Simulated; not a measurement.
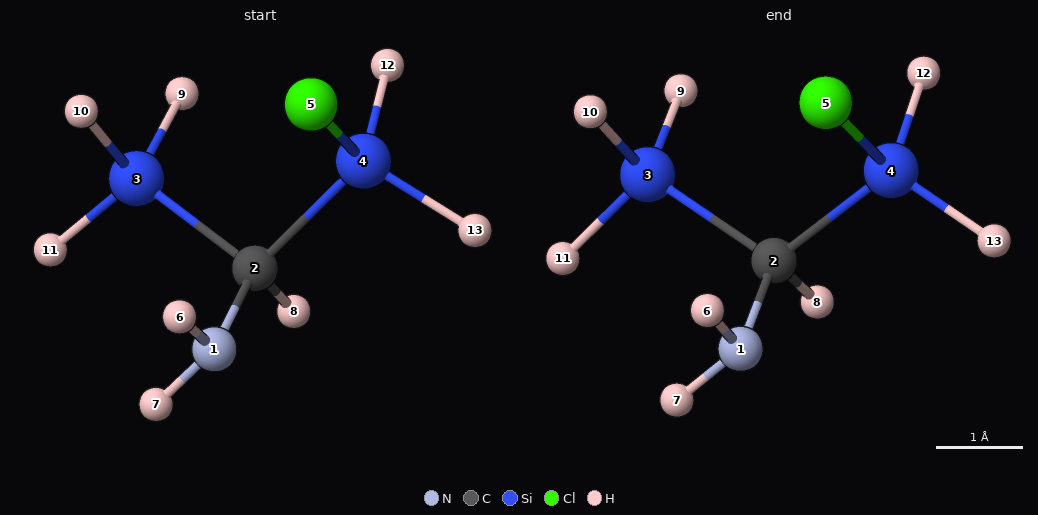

The structure of CH8ClNSi2 (coarse preliminary run) before (left) and after (right) a relaxation, at one scale.

Style: ball-and-stick. Shown at a tilt.

The start comes from a force field.

Computed with an electronic-structure code, RKS PBE-D4/def2-SVP.

Input
```yaml
crystal:
  periodic: [false, false, false]
  atoms:
    - {symbol: N, position_ang: [-1.051000, 0.741200, -1.114400]}
    - {symbol: C, position_ang: [-0.646800, 0.108500, 0.110500]}
    - {symbol: Si, position_ang: [0.128800, -1.545600, -0.210600]}
    - {symbol: Si, position_ang: [0.700600, 1.112700, 1.063700]}
    - {symbol: Cl, position_ang: [2.111400, 1.784900, -0.194900]}
    - {symbol: H, position_ang: [-0.318900, 0.958700, -1.771800]}
    - {symbol: H, position_ang: [-1.744100, 0.203300, -1.623300]}
    - {symbol: H, position_ang: [-1.481600, -0.019700, 0.743500]}
    - {symbol: H, position_ang: [0.538100, -2.205300, 1.115000]}
    - {symbol: H, position_ang: [1.352900, -1.420600, -1.054300]}
    - {symbol: H, position_ang: [-0.818100, -2.422700, -0.884400]}
    - {symbol: H, position_ang: [1.293600, 0.336000, 2.176200]}
    - {symbol: H, position_ang: [-0.044600, 2.333900, 1.659600]}
basis:
  gaussian: {orbitals: def2-SVP}
hamiltonian: {xc: pbe, dispersion: d4}
relax: {f_tol: 0.03, max_steps: 200}
```

Run as
```bash
dft run in.yaml --threads 4 --pin off --events-out ev --progress --plain --max-ram 10444MiB
```

> Describe what moved and what it gained.

The energy falls by 0.415 eV in 7 accepted moves (8 points after the start). The largest force component goes from 2.6 to 0.024 eV/Å. The line search rejected the trial step at point 7 of the run, counted from 0. H9 moves most after the best rigid fit: 0.25 Å. By element the largest moves are H 0.25 Å, Si 0.15 Å, C 0.09 Å, N 0.09 Å, Cl 0.05 Å. Some distances before and after: Si4–Cl5 2.007 → 2.095 Å, C2–Si3 1.855 → 1.917 Å, C2–H8 1.055 → 1.117 Å, Si3–H11 1.456 → 1.508 Å. Among the angles between lasting bonds that change: Si3–C2–Si4 104.9° → 114.5°, C2–N1–H6 116.5° → 109.7°, C2–Si4–H13 105.3° → 111.9°.

The run behind this (13 atoms in its input) took 17 s of wall time on 4 threads of Arm Neoverse V1. The host was shared, so the time is rough. The program was a development build.
